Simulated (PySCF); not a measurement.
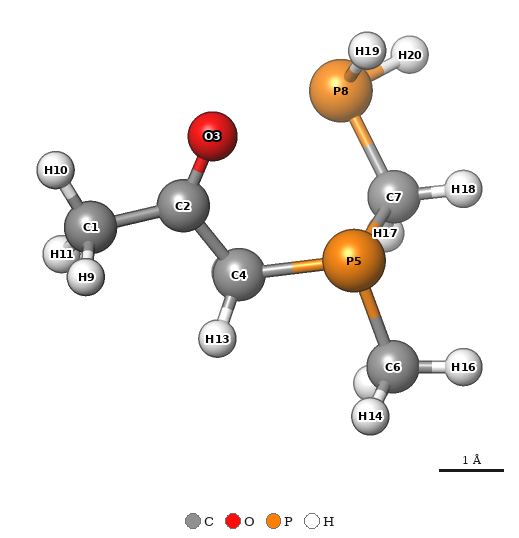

Fig. 1: The input geometry of the first run (ball-and-stick view, seen at a tilt; atoms are numbered from 1 in the order of the input). Bond lengths as drawn: C–C 1.51 Å, C–H 1.10 to 1.11 Å, C–O 1.21 Å, C–P 1.85 to 1.87 Å and H–P 1.43 Å.

**C5H12OP2: a changed input and its effect**

System: C5H12OP2, SMILES CC(=O)CP(C)CP.
Method of the first run: GIAO PBE0/pcSseg-1 NMR shielding, non-relativistic, gas phase (PySCF 2.14.0).

The geometry comes from this level: PBE0-D3(BJ)/def2-SVP. Text and figures count atoms from 1; the logs count them from 0 in places.

**The input, the first run**
```
{"job": {"kind": "nmr", "xc": "PBE0", "basis": "pcSseg-1"}, "charge": 0, "multiplicity": 1}
C     -2.873215     0.668043     1.224039
C     -1.387483     0.458626     1.097065
O     -0.616758     0.784680     1.969263
C     -0.887671    -0.175244    -0.181416
P      0.738738    -1.057244     0.071334
C      0.773935    -1.989018    -1.530644
C      1.949081     0.277278    -0.385651
P      1.867537     1.839948     0.640618
H     -3.377883    -0.310363     1.281294
H     -3.093396     1.246564     2.129670
H     -3.272317     1.183355     0.336472
H     -0.789460     0.627650    -0.936858
H     -1.629269    -0.885883    -0.581297
H      0.030962    -2.800900    -1.499629
H      0.572920    -1.351915    -2.407603
H      1.764895    -2.452303    -1.652005
H      1.784689     0.583370    -1.434112
H      2.948101    -0.182787    -0.327013
H      2.249765     1.276148     1.892374
H      3.196067     2.274691     0.323895
```

The first line tells a small driver script what to run in PySCF; the rest is the geometry in Å.

Launched with:
```bash
OMP_NUM_THREADS=1 python <driver script> task.json out
```

Hardware: 1 CPU thread, shared host.

**Output (the first run)**
```
coarse grid: 17208 points
cycle   1  E = -954.8317235249  dE =  6.951e-01  |g| = 8.232e-01  |ddm| = 3.998e+00
cycle   2  E = -954.4321446417  dE =  3.996e-01  |g| = 1.645e+00  |ddm| = 2.620e+00
cycle   3  E = -954.9665429451  dE = -5.344e-01  |g| = 1.977e-01  |ddm| = 2.057e+00
cycle   4  E = -954.9749013543  dE = -8.358e-03  |g| = 6.071e-02  |ddm| = 1.976e-01
cycle   5  E = -954.9757526451  dE = -8.513e-04  |g| = 1.253e-02  |ddm| = 7.036e-02
cycle   6  E = -954.9757907230  dE = -3.808e-05  |g| = 4.796e-03  |ddm| = 2.007e-02
cycle   7  E = -954.9757958185  dE = -5.096e-06  |g| = 1.262e-03  |ddm| = 5.353e-03
final grid: 155568 points
cycle   8  E = -955.0355261919  dE = -1.912e-05  |g| = 1.402e-02  |ddm| = 3.840e-02
cycle   9  E = -955.0354293698  dE =  9.682e-05  |g| = 2.645e-02  |ddm| = 3.094e-02
cycle  10  E = -955.0355652749  dE = -1.359e-04  |g| = 2.939e-03  |ddm| = 2.251e-02
cycle  11  E = -955.0355670896  dE = -1.815e-06  |g| = 2.303e-04  |ddm| = 2.486e-03
cycle  12  E = -955.0355671015  dE = -1.189e-08  |g| = 1.333e-04  |ddm| = 5.580e-04
cycle  13  E = -955.0355671063  dE = -4.827e-09  |g| = 3.146e-05  |ddm| = 1.776e-04
cycle  14  E = -955.0355671065  dE = -2.487e-10  |g| = 9.353e-06  |ddm| = 4.709e-05
converged SCF energy = -955.0355671065

GIAO shielding tensors (ppm)
atom      isotropic    diamagn.    paramagn.     s11        s22        s33       span
  0 C      151.924     250.973     -99.049    130.615    134.412    190.745     60.129
  1 C      -25.300     249.817    -275.118   -109.279    -68.102    101.480    210.759
  2 O     -351.564     403.787    -755.351   -926.587   -437.475    309.372   1235.959
  3 C      136.973     260.102    -123.129    108.842    125.256    176.822     67.979
  4 P      375.326     967.274    -591.948    355.146    372.752    398.082     42.936
  5 C      166.463     254.209     -87.746    151.370    163.057    184.961     33.592
  6 C      164.509     258.270     -93.761    150.999    157.829    184.700     33.701
  7 P      482.241     965.307    -483.066    435.984    472.925    537.816    101.832
  8 H       29.178      28.161       1.017     26.094     28.515     32.926      6.832
  9 H       29.287      27.046       2.241     25.634     27.493     34.734      9.101
 10 H       29.000      28.642       0.358     25.835     28.927     32.238      6.404
 11 H       29.183      34.314      -5.131     26.346     28.917     32.285      5.939
 12 H       28.969      35.123      -6.154     24.070     28.663     34.175     10.105
 13 H       30.366      30.939      -0.573     25.798     27.293     38.007     12.209
 14 H       30.399      32.090      -1.691     26.598     28.613     35.985      9.387
 15 H       30.254      30.278      -0.023     25.724     27.643     37.397     11.673
 16 H       30.795      33.778      -2.983     25.850     30.514     36.020     10.170
 17 H       29.218      32.327      -3.109     22.507     29.157     35.990     13.483
 18 H       27.914      29.079      -1.164     23.363     25.989     34.390     11.027
 19 H       28.001      28.460      -0.459     22.693     25.754     35.556     12.863
```

For the second run the input was changed thus:
```diff
-"xc": "PBE0"
+"xc": "KT2"
+"pop": false
```

Predict how the results change.

The total energies belong to different methods, so their difference says nothing on which is more stable or more accurate. The HOMO goes from −6.66 to −5.61 eV. The LUMO goes from −0.49 to −1.60 eV. The dipole moment goes from 3.48 to 3.26 D. Of all shieldings, the largest change is that of O3, by +51.0 ppm. The functional changes from PBE0 to KT2. Exact exchange removes part of the self-interaction error of semilocal functionals, which pushes filled and empty levels apart. The SCF takes 16 iterations against 14.

**Output (the second run)**
```
coarse grid: 17208 points
cycle   1  E = -965.5230764400  dE =  6.276e-01  |g| = 9.781e-01  |ddm| = 4.040e+00
cycle   2  E = -964.3549851360  dE =  1.168e+00  |g| = 2.393e+00  |ddm| = 5.135e+00
cycle   3  E = -965.6883955662  dE = -1.333e+00  |g| = 4.273e-01  |ddm| = 4.695e+00
cycle   4  E = -965.7289677756  dE = -4.057e-02  |g| = 1.446e-01  |ddm| = 5.586e-01
cycle   5  E = -965.7335968196  dE = -4.629e-03  |g| = 4.395e-02  |ddm| = 1.968e-01
cycle   6  E = -965.7340999383  dE = -5.031e-04  |g| = 1.483e-02  |ddm| = 8.046e-02
cycle   7  E = -965.7341526173  dE = -5.268e-05  |g| = 5.047e-03  |ddm| = 2.062e-02
cycle   8  E = -965.7341595482  dE = -6.931e-06  |g| = 1.341e-03  |ddm| = 8.131e-03
final grid: 155568 points
cycle   9  E = -965.8250651028  dE = -2.258e-04  |g| = 2.436e-02  |ddm| = 5.709e-02
cycle  10  E = -965.8248938419  dE =  1.713e-04  |g| = 3.344e-02  |ddm| = 5.863e-02
cycle  11  E = -965.8251740593  dE = -2.802e-04  |g| = 6.018e-03  |ddm| = 4.084e-02
cycle  12  E = -965.8251806294  dE = -6.570e-06  |g| = 3.336e-03  |ddm| = 9.280e-03
cycle  13  E = -965.8251827627  dE = -2.133e-06  |g| = 7.240e-04  |ddm| = 3.522e-03
cycle  14  E = -965.8251828996  dE = -1.369e-07  |g| = 1.034e-04  |ddm| = 9.033e-04
cycle  15  E = -965.8251829018  dE = -2.198e-09  |g| = 5.081e-05  |ddm| = 1.844e-04
cycle  16  E = -965.8251829025  dE = -7.244e-10  |g| = 8.780e-06  |ddm| = 6.873e-05
converged SCF energy = -965.8251829025

GIAO shielding tensors (ppm)
atom      isotropic    diamagn.    paramagn.     s11        s22        s33       span
  0 C      152.055     252.466    -100.410    130.675    135.299    190.191     59.516
  1 C      -12.230     250.863    -263.093    -84.862    -49.091     97.261    182.123
  2 O     -300.534     404.964    -705.498   -800.702   -386.669    285.768   1086.470
  3 C      135.122     261.363    -126.241    104.719    125.245    175.402     70.683
  4 P      380.370     970.038    -589.668    359.190    377.855    404.065     44.875
  5 C      164.876     254.717     -89.841    148.738    161.292    184.597     35.858
  6 C      161.388     258.774     -97.386    147.185    154.361    182.618     35.433
  7 P      491.271     967.872    -476.601    445.357    476.962    551.494    106.138
  8 H       29.086      28.419       0.667     26.036     28.459     32.764      6.728
  9 H       29.351      27.157       2.194     25.995     27.401     34.658      8.663
 10 H       28.920      29.031      -0.111     25.773     28.820     32.166      6.392
 11 H       29.011      34.746      -5.735     26.514     28.467     32.052      5.537
 12 H       28.778      35.327      -6.550     23.918     28.598     33.817      9.899
 13 H       30.230      31.029      -0.799     25.776     27.266     37.647     11.871
 14 H       30.296      32.338      -2.042     26.634     28.511     35.743      9.108
 15 H       30.163      30.199      -0.036     25.814     27.640     37.034     11.219
 16 H       30.730      34.022      -3.292     25.960     30.555     35.674      9.713
 17 H       28.941      32.274      -3.333     22.268     29.096     35.459     13.191
 18 H       27.886      29.336      -1.450     23.494     25.961     34.201     10.707
 19 H       27.825      28.348      -0.523     22.620     25.651     35.204     12.583
```

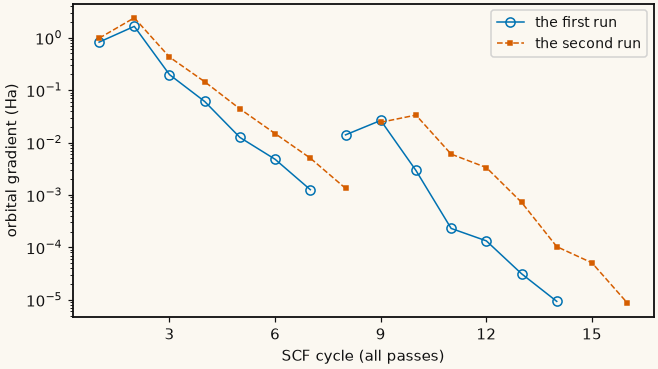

Fig. 2: Convergence of the two runs: orbital gradient against the SCF cycle. A break in a curve parts two SCF passes (coarse and final grid). The first run takes 14 cycles in all, and the second run takes 16.

**The two runs side by side**

```csv
quantity,the first run,the second run
outcome,converged,converged
total energy (hartree),−955.035567,−965.825183
HOMO (eV),−6.66,−5.61
LUMO (eV),−0.49,−1.60
dipole moment (D),3.48,3.26
shielding of C2 (ppm),−25.3,−12.2
shielding of O3 (ppm),−351.6,−300.5
shielding of C4 (ppm),137.0,135.1
shielding of P5 (ppm),375.3,380.4
shielding of C6 (ppm),166.5,164.9
shielding of C7 (ppm),164.5,161.4
shielding of P8 (ppm),482.2,491.3
SCF iterations,14,16
basis functions,210,210
wall time (shared host),59 s,58 s
```

Hardware used for the timed runs behind this: one thread of Arm Neoverse V1. The machines were shared with other jobs.
